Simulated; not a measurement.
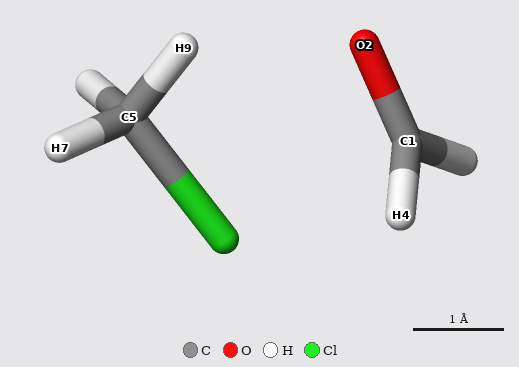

This is the input geometry for a relaxation of C₂H₅ClO (coarse preliminary run). Style: stick. Shown at a tilt.

All numbers below come from RKS PBE-D4/def2-SVP.

Input file:
```yaml
crystal:
  periodic: [false, false, false]
  atoms:
    - {symbol: C, position_ang: [0.077600, -0.032900, -1.752400]}
    - {symbol: O, position_ang: [-0.914000, -0.564600, -1.333300]}
    - {symbol: H, position_ang: [0.977600, -0.596700, -2.042800]}
    - {symbol: H, position_ang: [0.131300, 1.049000, -1.949200]}
    - {symbol: C, position_ang: [-0.175400, -0.012200, 1.498400]}
    - {symbol: Cl, position_ang: [1.251500, 0.476800, 0.570400]}
    - {symbol: H, position_ang: [-0.581600, 0.869300, 1.987900]}
    - {symbol: H, position_ang: [0.128400, -0.758700, 2.226900]}
    - {symbol: H, position_ang: [-0.895500, -0.430000, 0.794200]}
basis:
  gaussian: {orbitals: def2-SVP}
hamiltonian: {xc: pbe, dispersion: d4}
relax: {f_tol: 0.03, max_steps: 250}
```

### Predict the outcome.

The optimiser took 7 steps. The largest move after the best rigid fit is that of Cl6, 0.26 Å. Largest moves by element: Cl 0.26 Å, H 0.16 Å, C 0.13 Å, O 0.13 Å. Among the contacts that change: C1–Cl6 2.652 → 3.027 Å, C1–H3 1.101 → 1.130 Å, C5–Cl6 1.771 → 1.795 Å, C5–H8 1.086 → 1.105 Å.

Final geometry:

```xyz
9

C     0.0446   -0.0772   -1.8682
O    -0.9513   -0.6224   -1.4406
H     0.9785   -0.6477   -2.1488
H     0.1047    1.0375   -2.0399
C    -0.1605    0.0140    1.5658
Cl    1.3467    0.5933    0.7813
H    -0.5952    0.8478    2.1463
H     0.0916   -0.8306    2.2320
H    -0.8592   -0.3147    0.7723
```

After the run, drawn alike:

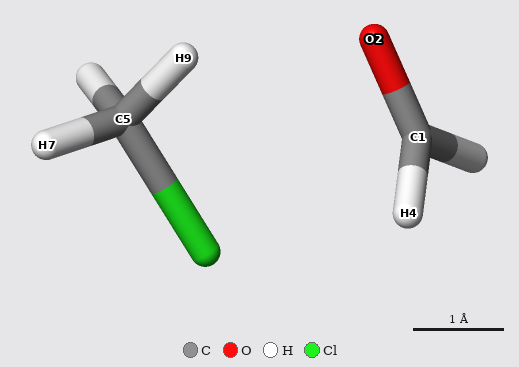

Timing: the run behind this (9 atoms in its input) needed 3.5 s of wall time on 4 threads (processor not recorded). The program was a development build.
